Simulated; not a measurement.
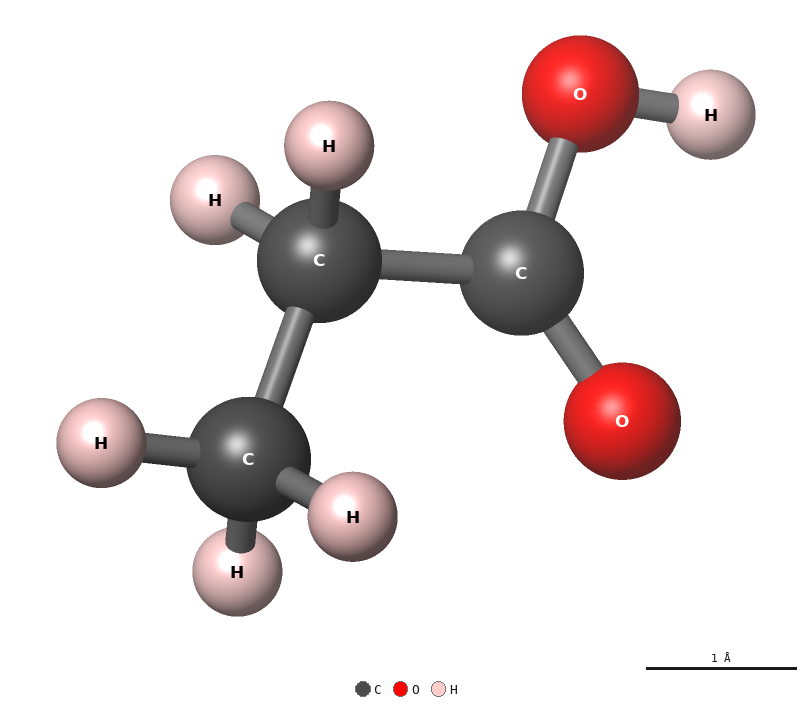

The picture shows the input geometry.

Input:

```yaml
crystal:
  periodic: [false, false, false]
  atoms:
    - {symbol: C, position_ang: [-0.777757, 1.122819, 0.548302]}
    - {symbol: C, position_ang: [0.347167, 0.112435, 0.479062]}
    - {symbol: C, position_ang: [0.240841, -0.804560, -0.704414]}
    - {symbol: O, position_ang: [-0.621543, -0.782206, -1.539348]}
    - {symbol: O, position_ang: [1.252829, -1.691841, -0.736429]}
    - {symbol: H, position_ang: [-1.746567, 0.626146, 0.615257]}
    - {symbol: H, position_ang: [-0.795171, 1.751000, -0.343224]}
    - {symbol: H, position_ang: [-0.659158, 1.766497, 1.421503]}
    - {symbol: H, position_ang: [1.326798, 0.598260, 0.426397]}
    - {symbol: H, position_ang: [0.384759, -0.515874, 1.374745]}
    - {symbol: H, position_ang: [1.113102, -2.239778, -1.521250]}
basis:
  gaussian: {orbitals: def2-SVP}
hamiltonian: {xc: {name: revPBE}}
md: {timestep: 1 fs, n_steps: 20, ensemble: nve, temperature: 700, initial_velocities: maxwell_boltzmann, seed: 939}
```

It was started with:

```sh
dft run in.yaml --threads 4 --pin off --events-out ev --progress --plain --max-ram 10444MiB
```

Output (its end):

```
mean field -7295.60236936 eV, -268.1084419371 hartree, gradient 2.0e-5 eV, S^2 0.000000; 1 other end points of the search recorded, 0 dependent functions left out
the calculation of the forces begins
reference -7295.60240715 eV, -268.1084433259 hartree; 20, 20 occupied and 80, 80 virtual orbitals, 1108 factors
md step    20: t =    20.00 fs  T =   374.4 K  F+E_penalty+E_count = -7295.60236936 eV  E_kin = 0.435609 eV  conserved = -7295.16676030 eV  (30 SCF iters)
Total energy: -7295.60240715 eV, -268.1084433259 hartree
Atom 0 at    -0.787650     1.254493     0.625365 Å, force     0.001027    -0.869713    -3.145477 eV/Å
Atom 1 at     0.296113     0.179456     0.518622 Å, force     0.215385    -1.854984    -1.239574 eV/Å
Atom 2 at     0.253299    -0.835723    -0.722805 Å, force    -0.920902    -0.128902    -0.580384 eV/Å
Atom 3 at    -0.642405    -0.886940    -1.556556 Å, force     0.084452     0.476334     0.497248 eV/Å
Atom 4 at     1.299984    -1.724980    -0.805392 Å, force     0.735460     0.936272     1.598574 eV/Å
Atom 5 at    -1.757404     0.825893     0.166075 Å, force     1.003813     0.715751     0.557698 eV/Å
Atom 6 at    -0.418576     2.128455    -0.005322 Å, force    -0.791516    -0.371559     0.758250 eV/Å
Atom 7 at    -0.927075     1.467969     1.658532 Å, force    -0.307543     0.762561     1.319859 eV/Å
Atom 8 at     1.317740     0.536857     0.511778 Å, force     0.852155     0.746042    -0.036837 eV/Å
Atom 9 at     0.311192    -0.450571     1.407251 Å, force    -0.188787    -0.659269     0.565925 eV/Å
Atom 10 at     1.258349    -2.330288    -1.567685 Å, force    -0.683544     0.247468    -0.295283 eV/Å
Dipole moment:     0.257276    -0.025393     0.209733 e Å
```

Self-consistency was reached.

Time and hardware: a run of the calculation behind this (11 atoms in its input) needed 19 s on 4 threads of Arm Neoverse V1. The host was shared with other jobs. The program was a development build.
